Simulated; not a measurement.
```yaml
atoms:
  - { symbol: O, position_ang: [-1.5983, -0.0725, -0.4915] }
  - { symbol: Si, position_ang: [-0.2037, 0.5701, 0.0933] }
  - { symbol: Te, position_ang: [1.2365, -1.0901, 1.2822] }
  - { symbol: H, position_ang: [-1.5409, -0.9190, -0.9378] }
  - { symbol: H, position_ang: [0.6353, 1.1558, -0.9823] }
  - { symbol: H, position_ang: [-0.6220, 1.5984, 1.0698] }
  - { symbol: H, position_ang: [2.1545, -1.3107, -0.0794] }
```

Geometry: PBE0-D4/def2-TZVP; core potentials replace the inner electrons of Te.

Method: RKS PBE0-D4/def2-TZVPP.

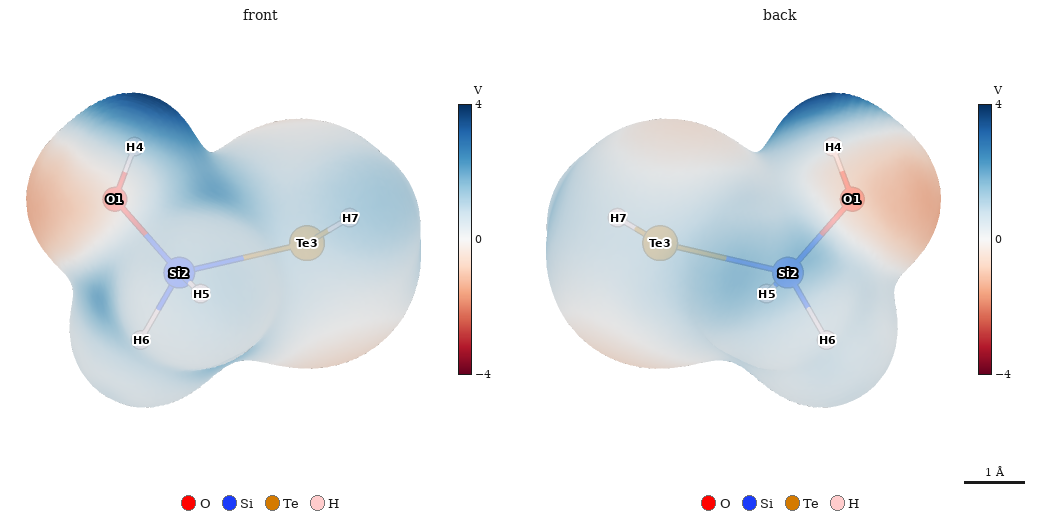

H₄OSiTe (SMILES O[SiH2][TeH]). The molecular electrostatic potential painted on the density surface at 0.004 e/bohr³, seen from the front and from behind; red is negative and blue positive.

**Describe the electrostatic potential map.**

The most negative region (about −1.3 V) lies over O1, the most positive (about +3.6 V) over H4. O1 is a likely acceptor of a hydrogen bond.

Timing: the PBE0-D4/def2-TZVPP single point behind this (7 atoms in its input) took 2.8 s on 2 threads of Arm Neoverse V1. The command was `dft run in.yaml --threads 2 --pin off --events-out ev --progress --plain --max-ram 4352MiB`. The host was shared with other jobs. The program was a development build.
